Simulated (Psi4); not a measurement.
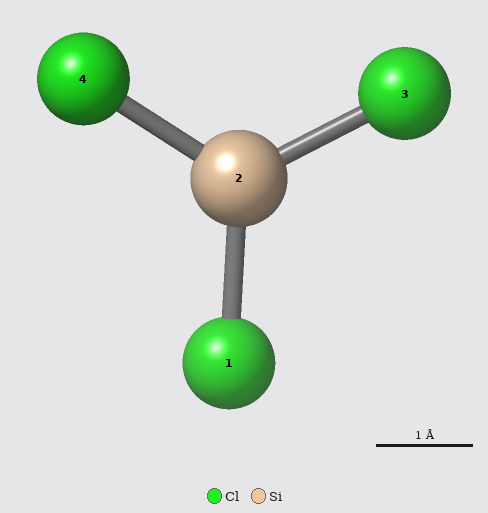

**Figure 1.** The input geometry (ball-and-stick view, seen on its broad side; atoms are numbered from 1 in the order of the input).

# Molecular dynamics, with input and output: SiCl₃ (charge +1) (part 1 of 2)

The run: molecular dynamics of SiCl₃, charge +1, SMILES Cl[Si+](Cl)Cl. Method and program: MP2/6-31G**, RHF (Psi4 1.11).

The geometry comes from this level: PBE0-D4/def2-TZVP.

**Input (cl3si_ase.py)**
```python
import numpy as np
from ase.calculators.psi4 import Psi4
from ase.io import read
from ase import units
from ase.md.velocitydistribution import MaxwellBoltzmannDistribution, Stationary
from ase.md.verlet import VelocityVerlet

a = read('cl3si.xyz')
calc = Psi4(atoms=a, method='mp2', basis='6-31G**', memory='1600MB', num_threads=1, charge=1, multiplicity=1, label='calc')
calc.psi4.set_options({'freeze_core': 'true'})
a.calc = calc

MaxwellBoltzmannDistribution(a, temperature_K=1000.0, rng=np.random.default_rng(382))
Stationary(a)
dyn = VelocityVerlet(a, 1.0 * units.fs)
def show():
    ep, ek = a.get_potential_energy(), a.get_kinetic_energy()
    print(f'step {dyn.nsteps:3d}  Epot {ep:14.6f}  Ekin {ek:9.6f}  Etot {ep + ek:14.6f} eV  T {a.get_temperature():7.1f} K')
dyn.attach(show)
dyn.run(15)
```

**File cl3si.xyz**
```
4
Cl3Si
Cl    -1.556000    -0.622300     0.990900
Si     0.000000    -0.000100    -0.000100
Cl     1.772000    -0.669600     0.449500
Cl    -0.216000     1.292000    -1.440300
```

Machine: 1 thread of Intel Xeon (Granite Rapids), 64 GiB of memory available, shared host.

Launched with:
```bash
python cl3si_ase.py
```

**What the program printed**
```
gradient() will perform analytic gradient computation.
    SCF Algorithm Type (re)set to DF.

   => Loading Basis Set <=

    Name: 6-31G**
    Role: ORBITAL
    Keyword: BASIS

         ---------------------------------------------------------
                                   SCF
                              RHF Reference
                        1 Threads,   1525 MiB Core
         ---------------------------------------------------------

  ==> Geometry <==

    Molecular point group: c1
    Full point group: C1

    Geometry (in Angstrom), charge = 1, multiplicity = 1:

       Center              X                  Y                   Z               Mass
    ------------   -----------------  -----------------  -----------------  -----------------
         CL          -1.570015294514    -0.663676150449     1.052604585404    34.968852682000
         SI          -0.013869196428    -0.014914004768     0.009003611823    27.976926534650
         CL           1.744873258872    -0.647773894095     0.448262311054    34.968852682000
         CL          -0.163761875703     1.323382034980    -1.508070260801    34.968852682000

  Running in c1 symmetry.

  Rotational constants: A =      0.08782  B =      0.07723  C =      0.04109 [cm^-1]
  Rotational constants: A =   2632.74443  B =   2315.33470  C =   1231.93989 [MHz]
  Nuclear repulsion =  325.251899668888484

  Charge       = 1
  Multiplicity = 1
  Electrons    = 64
  Nalpha       = 32
  Nbeta        = 32

  ==> Algorithm <==

  SCF Algorithm Type is DF.
  DIIS enabled.
  MOM disabled.
  Fractional occupation disabled.
  Guess Type is SAD.
  Energy threshold   = 1.00e-10
  Density threshold  = 1.00e-10
  Integral threshold = 1.00e-12

  ==> Primary Basis <==

  Basis Set: 6-31G**
    Blend: 6-31G**
    Number of shells: 32
    Number of basis functions: 76
    Number of Cartesian functions: 76
    Spherical Harmonics?: false
    Max angular momentum: 2

   => Loading Basis Set <=

    Name: (6-31G** AUX)
    Role: JKFIT
    Keyword: DF_BASIS_SCF

  ==> Integral Setup <==

  DFHelper Memory: AOs need 0.025 GiB; user supplied 1.118 GiB.
  SCF_SUBTYPE=INCORE selected. In-core MEM_DF algorithm will be used.
  Using in-core AOs.

  ==> MemDFJK: Density-Fitted J/K Matrices <==

    J tasked:                   Yes
    K tasked:                   Yes
    wK tasked:                   No
    Memory [MiB]:              1144
    Algorithm:                 Core
    Schwarz Cutoff:           1E-12
    Mask sparsity (%):       3.6011
    Fitting Condition:        1E-10

   => Auxiliary Basis Set <=

  Basis Set: (6-31G** AUX)
    Blend: CC-PVDZ-JKFIT
    Number of shells: 144
    Number of basis functions: 520
    Number of Cartesian functions: 520
    Spherical Harmonics?: false
    Max angular momentum: 3

  Minimum eigenvalue in the overlap matrix is 9.2484083962E-03.
  Reciprocal condition number of the overlap matrix is 1.7042082111E-03.
    Using symmetric orthogonalization.

  ==> Pre-Iterations <==

  SCF Guess: Superposition of Atomic Densities via on-the-fly atomic UHF (no occupation information).

   -------------------------
    Irrep   Nso     Nmo
   -------------------------
     A         76      76
   -------------------------
    Total      76      76
   -------------------------

  ==> Iterations <==

                           Total Energy        Delta E     RMS |[F,P]|

   @DF-RHF iter SAD: -1667.54435492954417   -1.66754e+03   0.00000e+00
   @DF-RHF iter   1: -1667.09959146807887    4.44763e-01   4.24912e-03 DIIS/ADIIS
   @DF-RHF iter   2: -1667.15472378460345   -5.51323e-02   2.40721e-03 DIIS/ADIIS
   @DF-RHF iter   3: -1667.17475134427968   -2.00276e-02   3.22760e-04 DIIS/ADIIS
   @DF-RHF iter   4: -1667.17552315350713   -7.71809e-04   8.73859e-05 DIIS
   @DF-RHF iter   5: -1667.17560021348822   -7.70600e-05   2.34714e-05 DIIS
   @DF-RHF iter   6: -1667.17560565484587   -5.44136e-06   4.60919e-06 DIIS
   @DF-RHF iter   7: -1667.17560588419246   -2.29347e-07   9.49693e-07 DIIS
   @DF-RHF iter   8: -1667.17560589449954   -1.03071e-08   2.94831e-07 DIIS
   @DF-RHF iter   9: -1667.17560589538175   -8.82210e-10   9.53630e-08 DIIS
   @DF-RHF iter  10: -1667.17560589548748   -1.05729e-10   2.14054e-08 DIIS
   @DF-RHF iter  11: -1667.17560589549248   -5.00222e-12   5.00043e-09 DIIS
   @DF-RHF iter  12: -1667.17560589549316   -6.82121e-13   1.27074e-09 DIIS
   @DF-RHF iter  13: -1667.17560589549225    9.09495e-13   2.41991e-10 DIIS
   @DF-RHF iter  14: -1667.17560589549225    0.00000e+00   5.73993e-11 DIIS
  Energy and wave function converged.

  ==> Post-Iterations <==

    Orbital Energies [Eh]
    ---------------------

    Doubly Occupied:

       1A   -105.089267     2A   -105.087209     3A   -105.079811
       4A    -69.187654     5A    -10.826242     6A    -10.822334
       7A    -10.814000     8A     -8.295075     9A     -8.291900
      10A     -8.291466    11A     -8.291125    12A     -8.287964
      13A     -8.287601    14A     -8.282772    15A     -8.279633
      16A     -8.279288    17A     -6.532721    18A     -4.640473
      19A     -4.638520    20A     -4.637635    21A     -1.403407
      22A     -1.359671    23A     -1.345230    24A     -0.937792
      25A     -0.822928    26A     -0.816899    27A     -0.767823
      28A     -0.734243    29A     -0.726691    30A     -0.719373
      31A     -0.709980    32A     -0.694231

    Virtual:

      33A     -0.198552    34A     -0.169305    35A     -0.030793
      36A     -0.017051    37A      0.035317    38A      0.135422
      39A      0.136463    40A      0.145212    41A      0.315171
      42A      0.321717    43A      0.344050    44A      0.383569
      45A      0.390095    46A      0.425752    47A      0.438284
      48A      0.440494    49A      0.457499    50A      0.497720
      51A      0.507991    52A      0.508777    53A      0.610484
      54A      0.628091    55A      0.629257    56A      0.654833
      57A      0.705943    58A      0.878949    59A      0.882805
      60A      0.890214    61A      0.891453    62A      0.898159
      63A      0.899997    64A      0.910668    65A      0.952540
      66A      1.016996    67A      1.031698    68A      1.089878
      69A      1.114523    70A      1.259721    71A      1.371635
      72A      1.434662    73A      2.943862    74A      4.429106
      75A      4.465251    76A      4.469673

    Final Occupation by Irrep:
              A
    DOCC [    32 ]
    NA   [    32 ]
    NB   [    32 ]

  @DF-RHF Final Energy: -1667.17560589549225

   => Energetics <=

    Nuclear Repulsion Energy =            325.2518996688884840
    One-Electron Energy =               -2938.8930932315420250
    Two-Electron Energy =                 946.4655876671611168
    Total Energy =                      -1667.1756058954922537

Computation Completed

Properties will be evaluated at   0.000000,   0.000000,   0.000000 [a0]

Properties computed using the SCF density matrix

 Multipole Moments:

 ------------------------------------------------------------------------------------
     Multipole            Electronic (a.u.)      Nuclear  (a.u.)        Total (a.u.)
 ------------------------------------------------------------------------------------

 L = 1.  Multiply by 2.5417464519 to convert [e a0] to [Debye]
 Dipole X            :          0.0468538           -0.0104601            0.0363937
 Dipole Y            :         -0.0970055           -0.0112481           -0.1082535
 Dipole Z            :          0.0879035            0.0067905            0.0946940
 Magnitude           :                                                    0.1483587

 ------------------------------------------------------------------------------------

	total time  =          0 seconds =       0.00 minutes

  //>>>>>>>>>>>>>>>>>>>>>>>>>>>>>>>>>>>//
  //               DFMP2               //
  //<<<<<<<<<<<<<<<<<<<<<<<<<<<<<<<<<<<//

   => Loading Basis Set <=

    Name: (6-31G** AUX)
    Role: RIFIT
    Keyword: DF_BASIS_MP2

	 --------------------------------------------------------
	                          DF-MP2
	      2nd-Order Density-Fitted Moller-Plesset Theory
	              RMP2 Wavefunction,   1 Threads

	 --------------------------------------------------------

   => Auxiliary Basis Set <=

  Basis Set: (6-31G** AUX)
    Blend: CC-PVDZ-RI
    Number of shells: 96
    Number of basis functions: 304
    Number of Cartesian functions: 360
    Spherical Harmonics?: true
    Max angular momentum: 3

	 --------------------------------------------------------
	                 NBF =    76, NAUX =   304
	 --------------------------------------------------------
	   CLASS    FOCC     OCC    AOCC    AVIR     VIR    FVIR
	   PAIRS      20      32      12      44      44       0
	 --------------------------------------------------------

  DFHelper Memory: AOs need 0.025 GiB; user supplied 1.118 GiB.
  SCF_SUBTYPE=INCORE selected. In-core MEM_DF algorithm will be used.
  Using in-core AOs.

         ------------------------------------------------------------
                                     CPHF
         ------------------------------------------------------------

  ==> Geometry <==

    Molecular point group: c1
    Full point group: C1

    Geometry (in Angstrom), charge = 1, multiplicity = 1:
```

The Psi4 run behind this (4 atoms in its input) needed 22 s of wall time on one thread of Intel Xeon 6975P-C (Granite Rapids). The machine was shared with other jobs.
